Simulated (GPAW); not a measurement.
# free-standing square Re monolayer, spacing 2.904 A: cost and accuracy of the smearing, part 2 of 2

Two starts of free-standing square Re monolayer, spacing 2.904 A are run at each rung of the smearing. Which rung is enough?

GPAW 26.7.0; PBE; plane waves with GPAW's PAW setups, scalar-relativistic.

So far, largest spin moment in the augmentation sphere (μB): step 2 (rung 1 (width 0.4 eV), start ferro +) 0.436; step 4 (rung 2 (width 0.2 eV), start ferro +) 1.01; step 5 (rung 2 (width 0.2 eV), start antiferro q=(1/2,1/2,0) +-) 2.23; step 6 (rung 3 (width 0.1 eV), start ferro +) 1.02; step 7 (rung 3 (width 0.1 eV), start antiferro q=(1/2,1/2,0) +-) 2.26.

### 8. Rung 4 (width 0.05 eV), start ferro +

The input, order1.py:

```python
import json
import numpy as np
from ase import Atoms
from ase.parallel import paropen, parprint
from gpaw import GPAW

atoms = Atoms(['Re'],
    cell=[[2.904, 0.0, 0.0],
         [0.0, 2.904, 0.0],
         [0.0, 0.0, 14.0]],
    scaled_positions=[[0.0, 0.0, 0.5]],
    pbc=True,
    magmoms=[1.0])
atoms.calc = GPAW(mode={'name': 'pw', 'ecut': 550},
    xc='PBE',
    kpts={'size': (10, 10, 1), 'gamma': True},
    occupations={'name': 'fermi-dirac', 'width': 0.05},
    convergence={'density': 1e-05, 'energy': 1e-05},
    maxiter=200,
    symmetry={'tolerance': 1e-4},
    txt='order1.txt')
e = atoms.get_potential_energy(force_consistent=True)
res = {'free_energy': e, 'energy_sigma0': atoms.get_potential_energy(), 'fermi_energy': atoms.calc.get_fermi_level()}
res['moments'] = atoms.get_magnetic_moments().tolist()
res['total'] = atoms.get_magnetic_moment()
parprint('site moments (muB):', np.round(res['moments'], 3))
parprint(f"total moment: {res['total']:.3f} muB")
parprint(f'free energy: {e:.6f} eV')
atoms.calc.write('order1.gpw')
with paropen('results.json', 'w') as f:
    json.dump(res, f)
```

The run is started by

```console
OMP_NUM_THREADS=1 python3 order1.py > order1.log
```

The program printed:

```text
site moments (muB): [0.978]
total moment: 1.280 muB
free energy: -6.980294 eV

--- order1.txt ---
Input parameters:
  mode=PW(ecut=550),
  convergence={'density': 1e-05, 'energy': 1e-05},
  kpts=MonkhorstPack(size=(10, 10, 1), gamma=True),
  maxiter=200,
  occupations=Occupations(name='fermi-dirac', width=0.05),
  symmetry=Symmetry(tolerance=0.0001),
  xc=XC(name='PBE')

Diagonalizing LCAO Hamiltonian
[...]
|          3 |        -7.977 |     1.000 |        -7.760 |     1.000 |
|          4 |        -5.673 |     1.000 |        -5.310 |     1.000 |
[...]
|          8 |        -1.563 |     0.000 |        -0.994 |     0.000 |
|          9 |        -0.584 |     0.000 |        -0.143 |     0.000 |
|         10 |         2.116 |     0.000 |         2.328 |     0.000 |
|         11 |         3.108 |     0.000 |         3.291 |     0.000 |

No gap
No difference between direct/indirect transitions


[key lines of the parts left out:]
Free energy:      -6.980294
Converged in 15 steps
dipole moment: (-9.917549, -9.917549, -0.000001)  # |e|*Ang
Fermi level: -2.571
```

Wall time 24 s (1 MPI rank of Intel Xeon Platinum 8488C (Sapphire Rapids), shared host); peak memory 0.21 GiB.

Read from the output:

```yaml
magnetization: 1.280 μB
final_state: ferromagnetic
largest_moment: 0.9779 μB
```

The largest moment moves by -0.04 μB from rung 3, at 0.96 times its CPU time.

### 9. Rung 4 (width 0.05 eV), start antiferro q=(1/2,1/2,0) +-

The input, order2.py:

```python
import json
import numpy as np
from ase import Atoms
from ase.parallel import paropen, parprint
from gpaw import GPAW

atoms = Atoms(['Re', 'Re'],
    cell=[[5.808, 0.0, 0.0],
         [2.904, 2.904, 0.0],
         [0.0, 0.0, 14.0]],
    scaled_positions=[[0.0, 0.0, 0.5],
         [0.5, 0.0, 0.5]],
    pbc=True,
    magmoms=[1.0, -1.0])
atoms.calc = GPAW(mode={'name': 'pw', 'ecut': 550},
    xc='PBE',
    kpts={'size': (5, 10, 1), 'gamma': True},
    occupations={'name': 'fermi-dirac', 'width': 0.05},
    convergence={'density': 1e-05, 'energy': 1e-05},
    maxiter=200,
    symmetry={'tolerance': 1e-4},
    txt='order2.txt')
e = atoms.get_potential_energy(force_consistent=True)
res = {'free_energy': e, 'energy_sigma0': atoms.get_potential_energy(), 'fermi_energy': atoms.calc.get_fermi_level()}
res['moments'] = atoms.get_magnetic_moments().tolist()
res['total'] = atoms.get_magnetic_moment()
parprint('site moments (muB):', np.round(res['moments'], 3))
parprint(f"total moment: {res['total']:.3f} muB")
parprint(f'free energy: {e:.6f} eV')
atoms.calc.write('order2.gpw')
with paropen('results.json', 'w') as f:
    json.dump(res, f)
```

The run is started by

```console
OMP_NUM_THREADS=1 python3 order2.py > order2.log
```

The program printed:

```text
UserWarning: Initial realspace grid (32,24,80) inconsistent with symmetries.
UserWarning: Using symmetrized grid: (32,32,80).

site moments (muB): [ 2.247 -2.247]
total moment: -0.000 muB
free energy: -14.496863 eV

--- order2.txt ---
Input parameters:
  mode=PW(ecut=550),
  convergence={'density': 1e-05, 'energy': 1e-05},
  kpts=MonkhorstPack(size=(5, 10, 1), gamma=True),
  maxiter=200,
[...]
|          6 |        -7.663 |     1.000 |        -7.663 |     1.000 |
|          7 |        -5.500 |     1.000 |        -5.500 |     1.000 |
[...]
|         16 |         0.090 |     0.000 |         0.090 |     0.000 |
|         17 |         1.503 |     0.000 |         1.503 |     0.000 |
|         18 |         3.109 |     0.000 |         3.109 |     0.000 |
|         19 |         3.109 |     0.000 |         3.109 |     0.000 |

No gap
No difference between direct/indirect transitions


[key lines of the parts left out:]
Free energy:     -14.496863
Converged in 17 steps
dipole moment: (-39.662062, -19.831032, -0.000003)  # |e|*Ang
Fermi level: -2.128
```

It took 1.9 min on 1 MPI rank; peak memory 0.42 GiB.

Numbers from this step:

* magnetization: 0 μB
* final state: antiferromagnetic
* largest moment: 2.247 μB

This start lies -268.1 meV a seeded atom from the first, a change of -1.6 meV since rung 3; its largest moment is 2.25 μB.

### 10. Rung 5 (width 0.02 eV), start ferro +

order1.py is the script of step 8 with these lines changed:

```diff
@@ -16,3 +16,3 @@
     kpts={'size': (10, 10, 1), 'gamma': True},
-    occupations={'name': 'fermi-dirac', 'width': 0.05},
+    occupations={'name': 'fermi-dirac', 'width': 0.02},
     convergence={'density': 1e-05, 'energy': 1e-05},
```

The run is started by

```console
OMP_NUM_THREADS=1 python3 order1.py > order1.log
```

The program printed:

```text
site moments (muB): [0.952]
total moment: 1.246 muB
free energy: -6.972161 eV

--- order1.txt ---
Input parameters:
  mode=PW(ecut=550),
  convergence={'density': 1e-05, 'energy': 1e-05},
  kpts=MonkhorstPack(size=(10, 10, 1), gamma=True),
  maxiter=200,
  occupations=Occupations(name='fermi-dirac', width=0.02),
  symmetry=Symmetry(tolerance=0.0001),
  xc=XC(name='PBE')

Diagonalizing LCAO Hamiltonian
[...]
|          3 |        -7.975 |     1.000 |        -7.776 |     1.000 |
|          4 |        -5.669 |     1.000 |        -5.333 |     1.000 |
[...]
|          8 |        -1.554 |     0.000 |        -0.995 |     0.000 |
|          9 |        -0.583 |     0.000 |        -0.158 |     0.000 |
|         10 |         2.119 |     0.000 |         2.333 |     0.000 |
|         11 |         3.111 |     0.000 |         3.295 |     0.000 |

No gap
No difference between direct/indirect transitions


[key lines of the parts left out:]
Free energy:      -6.972161
Converged in 15 steps
dipole moment: (-9.915078, -9.915078, -0.000001)  # |e|*Ang
Fermi level: -2.562
```

Run time: 24 s. Hardware: 1 MPI rank; peak memory 0.21 GiB.

Read from the output:

```yaml
magnetization: 1.246 μB
final_state: ferromagnetic
largest_moment: 0.9525 μB
```

The largest moment moves by -0.03 μB from rung 4, at 1.0 times its CPU time.

### 11. Rung 5 (width 0.02 eV), start antiferro q=(1/2,1/2,0) +-

order2.py is the script of step 9 with these lines changed:

```diff
@@ -17,3 +17,3 @@
     kpts={'size': (5, 10, 1), 'gamma': True},
-    occupations={'name': 'fermi-dirac', 'width': 0.05},
+    occupations={'name': 'fermi-dirac', 'width': 0.02},
     convergence={'density': 1e-05, 'energy': 1e-05},
```

The run is started by

```console
OMP_NUM_THREADS=1 python3 order2.py > order2.log
```

The program printed:

```text
UserWarning: Initial realspace grid (32,24,80) inconsistent with symmetries.
UserWarning: Using symmetrized grid: (32,32,80).

site moments (muB): [ 2.24 -2.24]
total moment: 0.000 muB
free energy: -14.484301 eV

--- order2.txt ---
Input parameters:
  mode=PW(ecut=550),
  convergence={'density': 1e-05, 'energy': 1e-05},
  kpts=MonkhorstPack(size=(5, 10, 1), gamma=True),
  maxiter=200,
[...]
|          6 |        -7.666 |     1.000 |        -7.666 |     1.000 |
|          7 |        -5.501 |     1.000 |        -5.501 |     1.000 |
[...]
|         16 |         0.091 |     0.000 |         0.091 |     0.000 |
|         17 |         1.502 |     0.000 |         1.502 |     0.000 |
|         18 |         3.107 |     0.000 |         3.107 |     0.000 |
|         19 |         3.107 |     0.000 |         3.107 |     0.000 |

No gap
No difference between direct/indirect transitions


[key lines of the parts left out:]
Free energy:     -14.484301
Converged in 17 steps
dipole moment: (-39.653313, -19.826655, -0.000003)  # |e|*Ang
Fermi level: -2.146
```

Run time: 2.1 min. Hardware: 1 MPI rank; peak memory 0.43 GiB.

Read from the output:

- magnetization: 0 μB
- final state: antiferromagnetic
- largest moment: 2.240 μB

This start lies -270.0 meV a seeded atom from the first, a change of -1.9 meV since rung 4; its largest moment is 2.24 μB.

### 12. The rungs together

Ladder, by row:

```
rung  smearing (eV)  state from the first start  state from the second start  second less first (meV a seeded atom)  moment, first (μB)  moment, second (μB)  CPU time (s)
   1            0.4               ferromagnetic            antiferromagnetic                                 -103.9              0.4355                1.881         170.4
   2            0.2               ferromagnetic            antiferromagnetic                                 -247.2               1.012                2.233         140.4
   3            0.1               ferromagnetic            antiferromagnetic                                 -266.6                1.02                2.256           133
   4           0.05               ferromagnetic            antiferromagnetic                                 -268.1              0.9779                2.247         136.2
   5           0.02               ferromagnetic            antiferromagnetic                                   -270              0.9525                 2.24         151.6
```

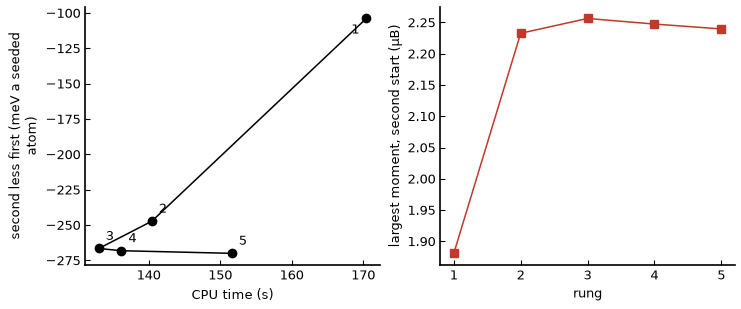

Result against cost, rungs numbered as in the table, and the moment by rung.

### 13. Results

| Property | Result |
| --- | --- |
| range of the moment in the table, second start | 1.88 to 2.26 μB |
| range of CPU time | 2.2 min to 2.8 min |
| range of the energy difference | -270 to -104 meV a seeded atom |
| first rung from which all stay within 13 meV of the last | 3 |

What this shows: From rung 3 on the result stays within 3.4 meV of the last rung, inside the margin of 13 meV set for it, at 88 % of the last rung's cost. The second start ends lower on every rung of the table; whether functional and cell give the true order is another question. The mesh stays the same, and a narrow smearing needs a finer one, so the last rung is no sure reference.

[Logs and program files are shortened in this print: banners, set-up blocks, solver, clock and traceback lines can be left out without a mark of their own.]

[Logs are printed without paths, hosts, clocks, repeated set-up lines and the standing remarks that a program may print on its own settings, such as how far it seeks lower states.]

[Hosts, paths, dates, database ids (printed as entryN), source tags and the programs' standing remarks are cut or masked in the printed files.]

[Where a cell is said to come from a database of computed structures, the database is the Materials Project.]
